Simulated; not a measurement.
## Run report: Ge₈S, geometry relaxation (part 1 of 3)

The run: geometry relaxation of Ge₈S (slab, 9 atoms in the cell). Method and program: DFT PBE+D3(BJ), scalar-relativistic, plane waves, PAW, PAW set soft_1, spin-polarised.

The input holds or restrains some coordinates. Forces given for the steps count only the free coordinates. Figures and captions count atoms from 1; the log counts them from 0 in places.

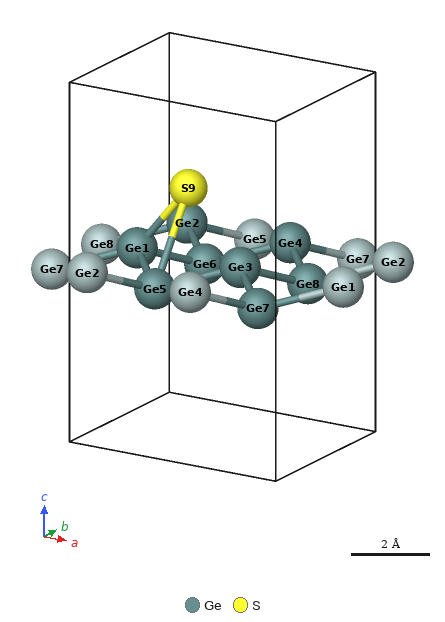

The input geometry (ball-and-stick view of the cell of the calculation, with the vacuum cut short, seen slightly off an axis; neighbours outside the cell are drawn fainter; atoms are numbered from 1 in the order of the input). An atom can appear more than once, as a periodic image.

The input
```yaml
crystal:
  lattice:
    - [8.045379068, 0.0, 0.0]
    - [-4.022689534, 6.967502656, 0.0]
    - [0.0, 0.0, 16.1842610214]
  atoms:
    - { symbol: Ge, position: [0.1666666667, 0.3333333333, 0.2894331113] }
    - { symbol: Ge, position: [0.1666666667, 0.8333333333, 0.2894331113] }
    - { symbol: Ge, position: [0.6666666667, 0.3333333333, 0.2894331113] }
    - { symbol: Ge, position: [0.6666666667, 0.8333333333, 0.2894331113] }
    - { symbol: Ge, position: [0.3333333333, 0.1666666667, 0.2471537004] }
    - { symbol: Ge, position: [0.3333333333, 0.6666666667, 0.2471537004] }
    - { symbol: Ge, position: [0.8333333333, 0.1666666667, 0.2471537004] }
    - { symbol: Ge, position: [0.8333333333, 0.6666666667, 0.2471537004] }
    - { symbol: S, position: [0.3888888889, 0.3888888889, 0.3955917599], spin: 2.0 }
basis:
  ecutwfc: 420
kpoints:
  mp_grid: { grid: [6, 6, 1] }
hamiltonian:
  xc: pbe
  pseudopotentials: { kind: paw, paw: { folder: soft_1 } }
  dispersion: d3bj
scf:
  occupations: { method: gaussian, width: 0.1 }
output:
  forces: true
  eigenvalues: true
  populations: true
magnetization:
  spin_polarized: true
relax:
  adjacent_minimum: "off"
  f_tol: 0.025
  max_steps: 16
  constraints: [{ sites: [0, 1, 2, 3, 4, 5, 6, 7] }, { sites: [8], fix: xy }]
efield:
  axis: 3
  dipole_correction: true
  ramp_width: 0.04
```

Machine: 4 threads of Arm Neoverse N1, 98 GiB of memory available, shared host.

Launch command:
```bash
dft run input.yaml --threads 4 --pin off --max-ram 12288MiB --backend cpu --events-out ev --progress --plain --runs-dir out
```

What the program printed
```
Engine: dft, aarch64-unknown-linux-gnu
Pseudopotentials: kind: paw
Pseudopotential: Ge, paw, valence charge 14, recommended cutoff 420 eV (normal), [file]
Pseudopotential: S, paw, valence charge 6, recommended cutoff 420 eV (normal), [file]
Functional definition: PBE
  parameter kappa = 0.804
  parameter beta = 0.06672455060314922
  exchange = pbe_x(kappa = kappa, mu = beta*pi^2/3)
  correlation = pbe_c(beta = beta)
Crystal: 9 atoms, lattice volume = 907.228 Å³
Basis set: ecut = 420 eV, 17785 PW (Γ), exchange–correlation on 108×108×240 points (8 copies of the dense FFT grid, shifted against one another)
Bands: 72, of which v1, the nominal top of the filled ones, is band 59 counted from 1 (58 counted from 0)
Symmetry: 1 space group operations
k-points: 20 of 36 (time reversal used)
Non-local potential: Ge, projectors of the file, l = 0: 2, l = 1: 2, l = 2: 3, l = 3: 1
Non-local potential: S, projectors of the file, l = 0: 2, l = 1: 2, l = 2: 1
PAW form: soft (Blöchl's): semilocal exchange-correlation on the pseudo side does not see the compensation charge
PAW one-centre angular grid: Ge, 590 points (default); XC on 64 Gauss nodes
PAW one-centre angular grid: S, 110 points (default); XC on 64 Gauss nodes
Initial density: superposition of atomic densities (neutral atoms: chi_scale 0, normalization atom)
Starting moments: Σ|m| = 2 μB on 1 of 9 sites
Initial wavefunctions: pseudopotential atomic-orbital guess
Functional: x = pbe(κ = 0.804, μ = 0.2195149727645171), c = pbe(β = 0.06672455060314922)
iter 1 solved again at ethr=2.83e-3 eV; its pass at ethr=3.10e-3 eV (dr2=3.34e0 eV) is discarded
SCF iter   1: F=—  HF=-35259.026111 eV  |F-HF|=—  |Δ(HF+E_count)|=         —  Δρ=1.27e-2 (↑8.96e-3 ↓1.27e-2)  dr2=3.35e0  dr2_m=4.70e-1  M=0.286 μB ∫|m|=0.652 μB  β_m=0.30  ethr=2.83e-3  p=0.000 e·Å  D=1.17e-6 V/Å  ΔV_dip=-0.00 eV  dr2_dipole=1.35e-1  V_vac-E_F(+/−)=5.76/5.76 eV  ⟨swp⟩=1.1  Hψ=15609  notcnv=0
efield: sawtooth ramp at fractional position 0.8014 (placed from the atoms, in the widest stretch of the axis that holds none; the zero of the levels goes with the place), width 0.0400; the density the first Hamiltonian is built on has a dipole p = 0.000 e·Å; the dipole correction subtracts the counter field D = 1.17e-6 V/Å, which shifts the + side's vacuum level by -0.00 eV against the − side's; the planar-averaged density in the ramp window peaks in size at 9.4e-7 e/Å³
preconditioner: auto → LDOS  [metal: Δε(μ)=0.034 eV  Ē_g=8.016 eV  σ=0.100 eV  W_gap=0.19  n_scr=112 (ndim 8)  ℏωp=7.5 eV  f_vac=0.679  D(μ)=4.03/eV (n_scr^D=4)]
spin=Collinear: LDOS preconditioning applied to the charge; magnetization (m = ρ↑ − ρ↓) channel mixes plain (no charge-response kernel on spin).
SCF iter   2: F=—  HF=-35258.939008 eV  |F-HF|=—  |Δ(HF+E_count)|=   8.71e-2  Δρ=9.54e-3 (↑6.17e-3 ↓9.54e-3)  dr2=1.87e0  dr2_m=2.67e-1  M=0.173 μB ∫|m|=0.529 μB  β_m=0.30  ethr=2.83e-3  p=-0.047 e·Å  D=-9.42e-3 V/Å  ΔV_dip=0.15 eV  dr2_dipole=1.05e-1  V_vac-E_F(+/−)=5.57/5.42 eV  ⟨swp⟩=3.3  Hψ=3784  notcnv=0  defer=5  κ⁻¹=1.0e0(r=1)
SCF iter   3: F=—  HF=-35258.759008 eV  |F-HF|=—  |Δ(HF+E_count)|=   1.80e-1  Δρ=4.95e-3 (↑3.58e-3 ↓4.95e-3)  dr2=1.75e-1  dr2_m=1.38e-1  M=0.174 μB ∫|m|=0.479 μB  β_m=0.30  ethr=1.58e-3  p=-0.178 e·Å  D=-3.55e-2 V/Å  ΔV_dip=0.57 eV  dr2_dipole=9.40e-3  V_vac-E_F(+/−)=5.14/4.57 eV  ⟨swp⟩=3.7  Hψ=6011  notcnv=0  defer=93  κ⁻¹=1.7e-2(r=2)
SCF iter   4: F=—  HF=-35258.830976 eV  |F-HF|=—  |Δ(HF+E_count)|=   7.20e-2  Δρ=3.72e-3 (↑2.72e-3 ↓3.72e-3)  dr2=6.16e-2  dr2_m=8.37e-2  M=0.114 μB ∫|m|=0.401 μB  β_m=0.30  ethr=1.48e-4  p=-0.194 e·Å  D=-3.88e-2 V/Å  ΔV_dip=0.63 eV  dr2_dipole=5.49e-3  V_vac-E_F(+/−)=5.18/4.55 eV  ⟨swp⟩=2.0  Hψ=3723  notcnv=0  defer=161  κ⁻¹=3.6e-3(r=3)
SCF iter   5: F=—  HF=-35258.873631 eV  |F-HF|=—  |Δ(HF+E_count)|=   4.27e-2  Δρ=2.67e-3 (↑2.27e-3 ↓2.67e-3)  dr2=1.27e-2  dr2_m=5.01e-2  M=0.086 μB ∫|m|=0.341 μB  β_m=0.30  ethr=5.22e-5  p=-0.217 e·Å  D=-4.34e-2 V/Å  ΔV_dip=0.70 eV  dr2_dipole=1.03e-3  V_vac-E_F(+/−)=5.16/4.45 eV  ⟨swp⟩=1.5  Hψ=3010  notcnv=0  defer=164  κ⁻¹=5.8e-4(r=4)
SCF iter   6: F=—  HF=-35258.900138 eV  |F-HF|=—  |Δ(HF+E_count)|=   2.65e-2  Δρ=2.00e-3 (↑1.84e-3 ↓2.00e-3)  dr2=1.78e-3  dr2_m=3.06e-2  M=0.065 μB ∫|m|=0.289 μB  β_m=0.30  ethr=1.08e-5  p=-0.227 e·Å  D=-4.53e-2 V/Å  ΔV_dip=0.73 eV  dr2_dipole=2.03e-4  V_vac-E_F(+/−)=5.15/4.42 eV  ⟨swp⟩=2.0  Hψ=3431  notcnv=0  defer=189  κ⁻¹=1.0e-4(r=5)
SCF iter   7: F=—  HF=-35258.916526 eV  |F-HF|=—  |Δ(HF+E_count)|=   1.64e-2  Δρ=1.55e-3 (↑1.48e-3 ↓1.55e-3)  dr2=3.83e-4  dr2_m=1.90e-2  M=0.049 μB ∫|m|=0.244 μB  β_m=0.35  ethr=1.51e-6  p=-0.232 e·Å  D=-4.63e-2 V/Å  ΔV_dip=0.75 eV  dr2_dipole=4.62e-5  V_vac-E_F(+/−)=5.16/4.41 eV  ⟨swp⟩=2.0  Hψ=3539  notcnv=0  defer=188
Mixer restart at iter 7: flushing history
spin-set hold released at iteration 7 (site moments contracting): the magnetisation degrees of freedom join the quasi-Newton model from the next iteration; the mixer history was flushed
SCF iter   8: F=—  HF=-35258.928247 eV  |F-HF|=—  |Δ(HF+E_count)|=   1.17e-2  Δρ=1.18e-3 (↑1.11e-3 ↓1.18e-3)  dr2=2.75e-4  dr2_m=1.09e-2  M=0.035 μB ∫|m|=0.200 μB  β_m=0.65  ethr=3.24e-7  p=-0.234 e·Å  D=-4.66e-2 V/Å  ΔV_dip=0.75 eV  dr2_dipole=2.92e-5  V_vac-E_F(+/−)=5.16/4.41 eV  ⟨swp⟩=3.0  Hψ=3738  notcnv=0  defer=188
density mixer auto → msr1: a metal under ldos (density of states about μ 0.62 of a free-electron gas's, 112 screened modes)
SCF iter   9: F=—  HF=-35258.944440 eV  |F-HF|=—  |Δ(HF+E_count)|=   1.62e-2  Δρ=1.30e-4 (↑1.30e-4 ↓1.06e-4)  dr2=1.22e-4  dr2_m=1.09e-4  M=-0.002 μB ∫|m|=0.053 μB  β_m=0.80  ethr=2.33e-7  p=-0.238 e·Å  D=-4.75e-2 V/Å  ΔV_dip=0.77 eV  dr2_dipole=6.68e-6  V_vac-E_F(+/−)=5.17/4.41 eV  ⟨swp⟩=3.8  Hψ=6014  notcnv=0  defer=188
SCF iter  10: F=—  HF=-35258.944696 eV  |F-HF|=—  |Δ(HF+E_count)|=   2.56e-4  Δρ=7.72e-5 (↑4.88e-5 ↓7.72e-5)  dr2=6.10e-5  dr2_m=3.01e-5  M=-0.001 μB ∫|m|=0.038 μB  β_m=0.87  ethr=1.03e-7  p=-0.237 e·Å  D=-4.73e-2 V/Å  ΔV_dip=0.77 eV  dr2_dipole=3.87e-6  V_vac-E_F(+/−)=5.17/4.41 eV  ⟨swp⟩=2.8  Hψ=4987  notcnv=0  defer=189
SCF iter  11: F=—  HF=-35258.944783 eV  |F-HF|=—  |Δ(HF+E_count)|=   8.71e-5  Δρ=3.33e-5 (↑3.33e-5 ↓2.51e-5)  dr2=2.23e-5  dr2_m=5.88e-6  M=-0.001 μB ∫|m|=0.024 μB  β_m=0.82  ethr=5.17e-8  p=-0.238 e·Å  D=-4.75e-2 V/Å  ΔV_dip=0.77 eV  dr2_dipole=1.07e-6  V_vac-E_F(+/−)=5.17/4.41 eV  ⟨swp⟩=2.6  Hψ=4645  notcnv=0  defer=189
SCF iter  12: F=—  HF=-35258.944797 eV  |F-HF|=—  |Δ(HF+E_count)|=   1.41e-5  Δρ=1.82e-5 (↑1.53e-5 ↓1.82e-5)  dr2=7.16e-6  dr2_m=2.05e-6  M=-0.001 μB ∫|m|=0.017 μB  β_m=0.82  ethr=1.32e-8  p=-0.237 e·Å  D=-4.73e-2 V/Å  ΔV_dip=0.77 eV  dr2_dipole=6.05e-7  V_vac-E_F(+/−)=5.17/4.41 eV  ⟨swp⟩=17.3  Hψ=14154  notcnv=0
SCF iter  13: F=—  HF=-35258.944803 eV  |F-HF|=—  |Δ(HF+E_count)|=   6.35e-6  Δρ=1.05e-5 (↑1.03e-5 ↓1.05e-5)  dr2=9.46e-7  dr2_m=8.13e-7  M=-0.001 μB ∫|m|=0.012 μB  β_m=0.88  ethr=6.07e-9  p=-0.238 e·Å  D=-4.74e-2 V/Å  ΔV_dip=0.77 eV  dr2_dipole=4.93e-9  V_vac-E_F(+/−)=5.17/4.41 eV  ⟨swp⟩=7.0  Hψ=9163  notcnv=0
SCF iter  14: F=—  HF=-35258.944807 eV  |F-HF|=—  |Δ(HF+E_count)|=   3.67e-6  Δρ=6.52e-6 (↑6.23e-6 ↓6.52e-6)  dr2=7.44e-7  dr2_m=2.94e-7  M=-0.000 μB ∫|m|=0.007 μB  β_m=0.85  ethr=8.02e-10  p=-0.238 e·Å  D=-4.74e-2 V/Å  ΔV_dip=0.77 eV  dr2_dipole=1.37e-9  V_vac-E_F(+/−)=5.17/4.41 eV  ⟨swp⟩=6.0  Hψ=8700  notcnv=0
SCF iter  15: F=—  HF=-35258.944809 eV  |F-HF|=—  |Δ(HF+E_count)|=   1.62e-6  Δρ=3.93e-6 (↑2.90e-6 ↓3.93e-6)  dr2=2.17e-7  dr2_m=8.60e-8  M=-0.000 μB ∫|m|=0.004 μB  β_m=0.82  ethr=6.30e-10  p=-0.238 e·Å  D=-4.74e-2 V/Å  ΔV_dip=0.77 eV  dr2_dipole=5.69e-10  V_vac-E_F(+/−)=5.17/4.41 eV  ⟨swp⟩=5.9  Hψ=8108  notcnv=0
SCF iter  16: F=—  HF=-35258.944809 eV  |F-HF|=—  |Δ(HF+E_count)|=   5.31e-7  Δρ=2.02e-6 (↑2.02e-6 ↓1.40e-6)  dr2=5.95e-8  dr2_m=2.12e-8  M=-0.000 μB ∫|m|=0.002 μB  β_m=0.78  ethr=1.84e-10  p=-0.238 e·Å  D=-4.74e-2 V/Å  ΔV_dip=0.77 eV  dr2_dipole=1.10e-9  V_vac-E_F(+/−)=5.17/4.41 eV  ⟨swp⟩=5.0  Hψ=7584  notcnv=0
SCF iter  17: F=-35258.944809 eV  HF=-35258.944809 eV  |F-HF|=5.16e-9  |Δ(HF+E_count)|=   1.27e-7  Δρ=8.52e-7 (↑7.17e-7 ↓8.52e-7)  dr2=7.42e-9  dr2_m=4.59e-9  M=-0.000 μB ∫|m|=0.001 μB  ethr=5.04e-11  p=-0.238 e·Å  D=-4.74e-2 V/Å  ΔV_dip=0.77 eV  dr2_dipole=1.64e-10  V_vac-E_F(+/−)=5.17/4.41 eV  ⟨swp⟩=5.7  Hψ=6384  notcnv=0
WARN: the starting moments were not kept: the SCF closed with an absolute magnetisation of 7.2e-4 μB, where they sum to 2 μB in size (1 site). That is at most 0.1 of that sum. Measured as dr2_m measures the in/out step, that magnetisation stands 1.6e-8 eV from none, at or under the dr2_threshold of 1.6e-5 eV: it is no larger than a step whose dr2_m would equal this threshold. The system may hold no moment; this SCF shows only that its start led to no more than that. To try another start: raise the starting moments (crystal.atoms[].spin, magnetization.per_species, magnetization.initial_magnetization, or on a non-collinear deck that types none of these the spinor_matrix: blocks that start its atoms; where the total moment is fixed, keep their sum and leave initial_magnetization as it is; typed ones take the place of any that the run laid by itself, positive ones on a crystal's lanthanoids without a Hubbard term where scf.initial_density.shell_occupations: [] is typed) or, if the notice of its spin-set hold's release reads "site moments contracting" or "site moments show no strong build", lengthen the hold (scf.mixing.spin_hold: { on: { confirm: 4 } }). Each may lead to a state that holds a moment. A second SCF, from the converged charge density, with the starting moments and any scf.initial_density.shell_occupations laid on it anew, would have followed, and was not run: the deck does not ask for one (magnetization.retry_lost_moments is false, the default). To let it run, set magnetization.retry_lost_moments: true and run the deck again, where that key's refused combinations let it; where memory then withholds it, that run's warning says so.
SCF 1 converged in 17 iterations: F = -35258.944809 eV  dr2 = 7.42e-9
  greatest PAW one-centre occupation: 0.998 electrons in one spin orbital (limit 2), on the Ge atom at site 2 (counted from 0), in its partial waves of l = 2
relax step   1: F+E_penalty+E_count = -35258.94480944 eV  Δ(F+E_penalty+E_count) = +0.000e0 eV  max|allowed force component| = 8.868e-1 eV/Å  Δτ_max = 0.0000 Å  (17 SCF iters, dr2 threshold 1.56e-5 eV, accepted)
Initial density: handed on by an earlier stage of this run
Starting moments: Σ|m| = 2 μB on 1 of 9 sites; this step starts from the density that it was given
Initial wavefunctions: those handed on with the density
iter 1 solved again at ethr=3.77e-5 eV; its pass at ethr=3.10e-3 eV (dr2=4.45e-2 eV) is discarded
```
